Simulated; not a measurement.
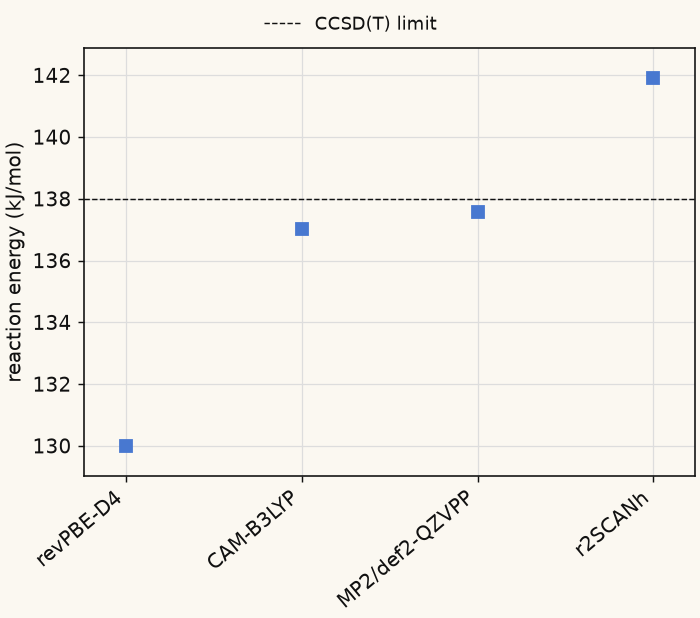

Electronic reaction energy of YHOClF ([OH][Y]([F])[Cl]) + NH₃ (N) → YNH₃OF ([NH2][Y]([OH])[F]) + HCl (Cl) (SMILES in brackets) at several levels (functionals in def2-TZVPP unless a basis is named), isolated molecules at PBE0-D4 triple-zeta geometries, minima by their frequencies, no zero-point or thermal terms. The line is frozen-core CCSD(T) at the basis limit (MP2 extrapolated from triple and quadruple zeta, plus CCSD(T) less MP2 in a smaller set). No dispersion term is added to CAM-B3LYP and r2SCANh. The distance of MP2/def2-QZVPP to the limit includes basis error. Core potentials past Kr. The limit lies 4.5 kJ/mol from CCSD(T)/def2-TZVPP, so the line itself is uncertain by a part of that.

> What range do the values span, the line included?

From 130.0 kJ/mol (revPBE-D4) to 141.9 kJ/mol (r2SCANh).

> Give the values.

```
         level  kJ/mol  less CCSD(T) limit
     revPBE-D4   130.0                −8.0
     CAM-B3LYP   137.0                −1.0
MP2/def2-QZVPP   137.6                −0.4
       r2SCANh   141.9                 3.9
 CCSD(T) limit   138.0                 0.0
```

Caveats: outer-core shells are correlated without core-valence functions, which makes the correlated values less sure.
